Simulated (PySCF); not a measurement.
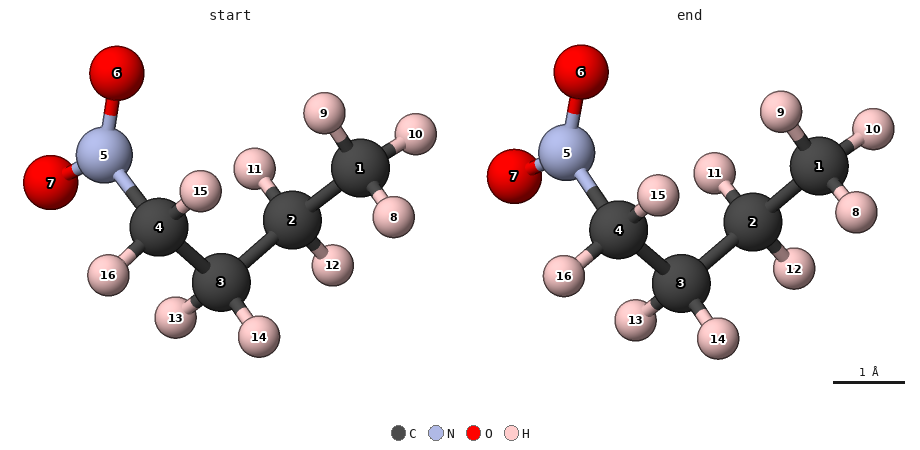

The structure of C4H9NO2 before (left) and after (right) a relaxation, at one scale.

A ball-and-stick model, seen at a tilt.

The start comes from GFN2-xTB.

Level of theory: PBE0-D3(BJ)/def2-SVP geometry optimisation, gas phase in PySCF. 

Question: Summarise the run.

Answer: The energy falls by 0.043 eV in 6 geometry steps. The largest move after the best rigid fit is that of O7, 0.10 Å. By element the largest moves are O 0.10 Å, H 0.09 Å, N 0.05 Å, C 0.04 Å. Among the contacts that change: C4–N5 1.474 → 1.496 Å, C1–H10 1.087 → 1.100 Å, C3–C4 1.529 → 1.519 Å. Cost: 57 s on 1 thread of Intel(R) Xeon(R) 6975P-C, with other jobs on the host.
